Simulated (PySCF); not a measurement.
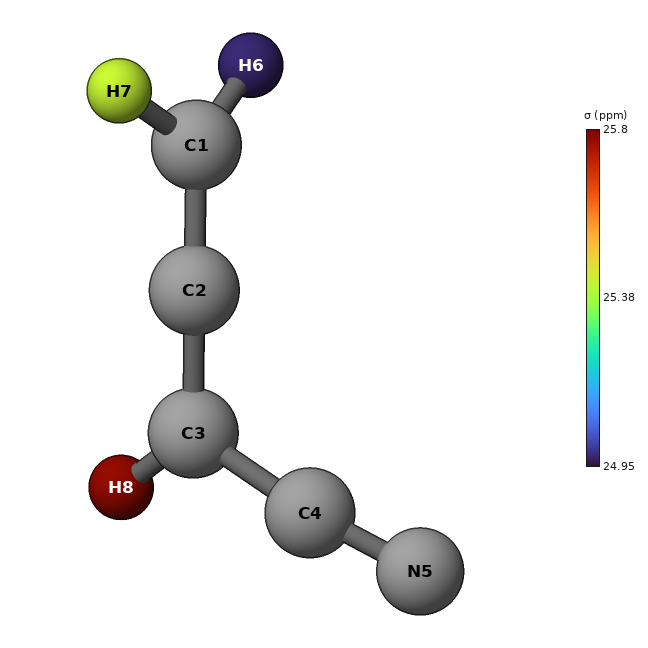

Atoms are coloured by their isotropic NMR shieldings (H only, the others grey). Geometry: a distorted geometry made from a computed GFN2-xTB structure, not a minimum. Properties computed with GIAO PBE0/pcSseg-1 NMR shielding, non-relativistic, gas phase (PySCF 2.14.0).

Give the isotropic NMR shieldings of the H atoms atom by atom.

```tsv
atom	σ (ppm)
H6	24.98
H7	25.41
H8	25.77
```

Run time: the PBE0/pcSseg-1 NMR shielding run behind this (8 atoms in its input) needed 5.5 s on one thread (processor not recorded).
